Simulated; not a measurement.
# CH₆N₂Si: what the fields show

Input file:

```
crystal:
  periodic: [false, false, false]
  atoms:
    - {symbol: N, position_ang: [-0.298655, 0.362073, -1.790432]}
    - {symbol: C, position_ang: [-0.932177, -0.167610, -0.824404]}
    - {symbol: Si, position_ang: [-0.105050, -0.294984, 0.875433]}
    - {symbol: N, position_ang: [1.483808, 0.338551, 0.967898]}
    - {symbol: H, position_ang: [-0.855294, 0.367987, -2.648408]}
    - {symbol: H, position_ang: [-1.956414, -0.559567, -0.948509]}
    - {symbol: H, position_ang: [-0.074500, -1.739385, 1.230827]}
    - {symbol: H, position_ang: [-0.975038, 0.435504, 1.836071]}
    - {symbol: H, position_ang: [2.203212, -0.130403, 0.437913]}
    - {symbol: H, position_ang: [1.593206, 1.336535, 0.866710]}
basis:
  gaussian: {orbitals: def2-TZVPP}
hamiltonian: {xc: pbe0, dispersion: d4}
output: {orbitals: {seedname: orbitals}}
```

Launched as:

```sh
dft run in.yaml --threads 2 --pin off --events-out ev --progress --plain --max-ram 4352MiB
```

Geometry: PBE0-D4/def2-TZVP.

Method: RKS PBE0-D4/def2-TZVPP.

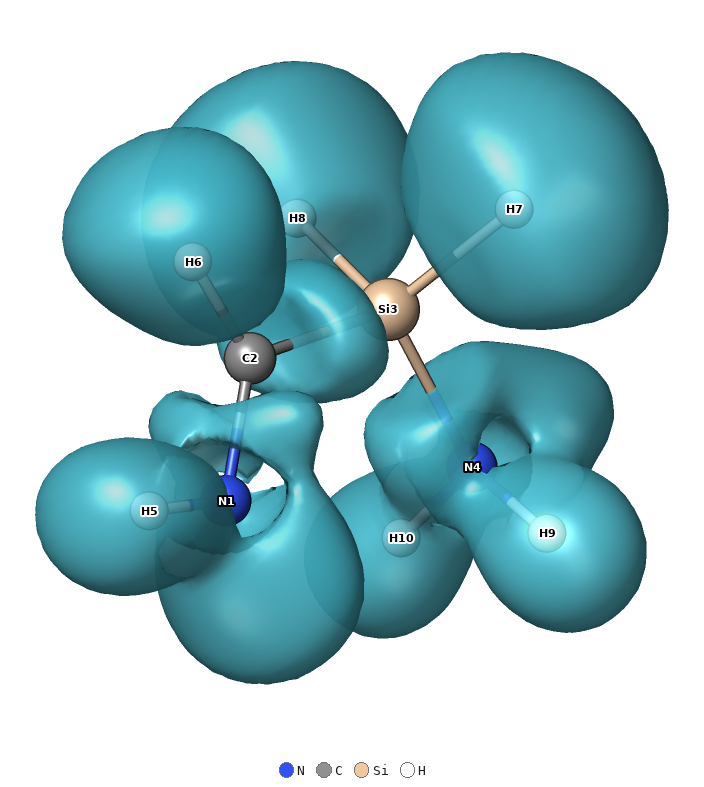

Figure 1. Isosurface of the electron localisation function at 0.75 (cyan), seen at an oblique angle. Core shells and regions of very low density are left out.

Where are the electrons localised?

At this value the surface marks out one region between bonded C–Si atoms (shared pairs), three regions around hydrogen nuclei and two joined regions spread over several atoms (H, N), in which their bonds and any lone pairs are merged. Along the contacts the grid gives the following. C–N (1.27 Å): the ELF peaks at about 0.90 between the atoms (a multiple bond). Si–N (1.71 Å): the ELF peaks at about 0.90 between the atoms, as expected for a polar covalent bond.

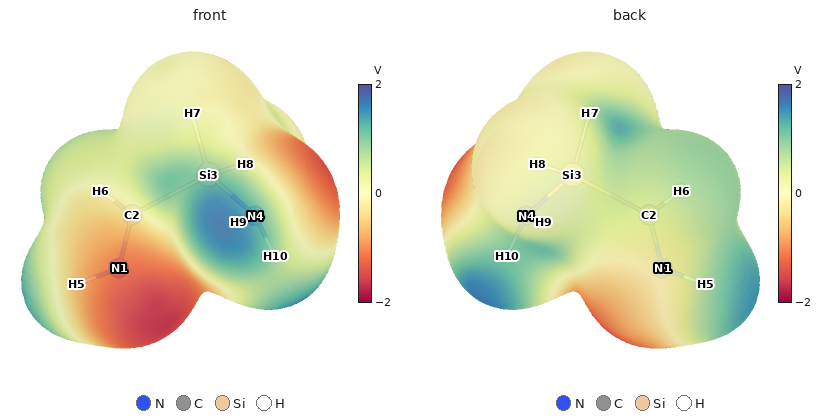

Figure 2. The molecular electrostatic potential painted on the density surface at 0.002 e/bohr³, seen from the front and from behind; the colour scale runs from red (negative) to blue (positive).

Describe the electrostatic potential map.

The most negative region (about −1.7 V) lies over N1, the most positive (about +1.7 V) over H9 and H10. N1 is a likely acceptor of a hydrogen bond.

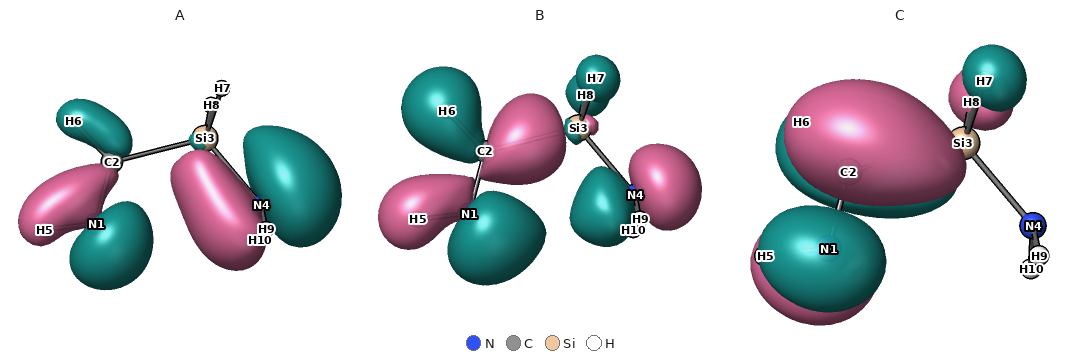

Figure 3. Three frontier orbitals at ±0.1 Å⁻³ᐟ² (teal and pink are the two phases), in no order.

Order the three orbitals by energy and name them.

A is the HOMO−1 (−7.88 eV). Its weight (Hirshfeld) is mainly on N4 (about 50 %), N1 (about 25 %) and Si3 (about 10 %); largely a combination of lone pairs on N4 and N1. B is the HOMO (−7.09 eV). Its weight (Hirshfeld) is mainly on N1 (about 35 %), C2 (about 20 %), N4 (about 15 %), Si3 (about 10 %) and H6 (about 10 %). C is the LUMO (−0.74 eV). It lies mainly on C2 (about 35 %), N1 (about 35 %) and Si3 (about 15 %); π-antibonding (π*) across C2–N1.

What is the HOMO–LUMO gap?

6.35 eV between the orbital energies.

Run time: the PBE0-D4/def2-TZVPP single point behind this (10 atoms in its input) needed 3.4 s on 2 threads of Arm Neoverse V2. The host was shared, and the program was a development build.
